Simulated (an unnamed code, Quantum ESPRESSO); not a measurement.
# blue phosphorene, 1 layer: the gap on the mesh at a withheld member of a series

How the rows were computed: Quantum ESPRESSO 7.5, PBE, SG15 norm-conserving. Cell and atoms are relaxed under PBE (GBRV files) and held. Screened hybrids with norm-conserving files, screening 0.106 per bohr, fixed occupations, a 9×9×1 mesh with exchange on 3×3×1 q points. Levels count from the potential in the middle of the vacuum. The series steps the share of short-range exact exchange (0.25 is HSE06, 0 is PBE).

| share of short-range exact exchange | gap on the mesh (eV) |
| --- | --- |
| 0 | 1.963 |
| 0.1 | 2.316 |
| 0.2 | 2.680 |
| 0.25 | 2.866 |
| 0.3 | 3.054 |
| 0.4 | 3.438 |

One more run was made and is withheld. What is the gap on the mesh at 0.15?

**Fit.** The rows at 0.1 and 0.2 give a slope of (2.680 − (2.316))/(0.2 − (0.1)) = 3.64, so a straight line gives 2.498 eV. A parabola through these and the row at 0 gives 2.497 eV.

**Check.** 2.497 eV. The line misses by +0.001 and the parabola by 0.000 eV. Both misses are under 5 % of the step from the nearer row.

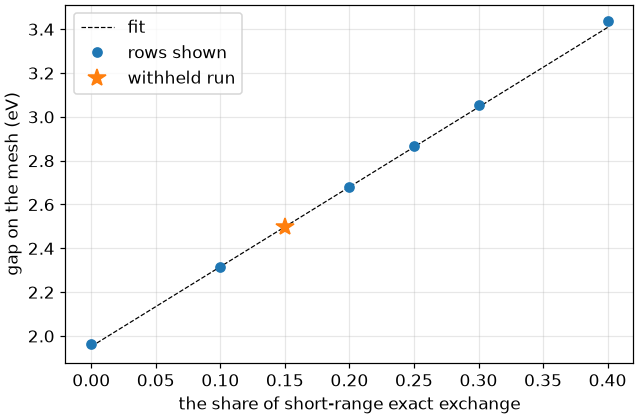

The rows shown, the fit and the withheld run.

Caveats: Gaps are those of the mesh; no spin-orbit coupling; the q mesh was not tested; the geometry stays that of PBE.

Wall times in the study that this comes from, which may hold more runs than are used here (P, 2 atoms), all on 4 MPI ranks of Intel Xeon Platinum 8488C (Sapphire Rapids), shared host:

| program | run | level | k-mesh | cutoff | runs | wall time |
| --- | --- | --- | --- | --- | --- | --- |
| Quantum ESPRESSO's pw.x | SCF | PBE | 9×9×1 | 60 Ry | 1 | 4.2 s |
| Quantum ESPRESSO's pp.x | post-processing | PBE | – | – | 1 | 1.2 s |
| Quantum ESPRESSO's pw.x | SCF | screened hybrid | 9×9×1 | 60 Ry | 5 | 12 to 19 s each |
| Quantum ESPRESSO's pp.x | post-processing | screened hybrid | – | – | 5 | 1.2 s each |
| Quantum ESPRESSO's pw.x | SCF | HSE06 | 9×9×1 | 60 Ry | 1 | 16 s |
| Quantum ESPRESSO's pp.x | post-processing | HSE06 | – | – | 1 | 1.2 s |

Each time is that of one step. Some steps read the files of earlier runs, which need not all be listed here.
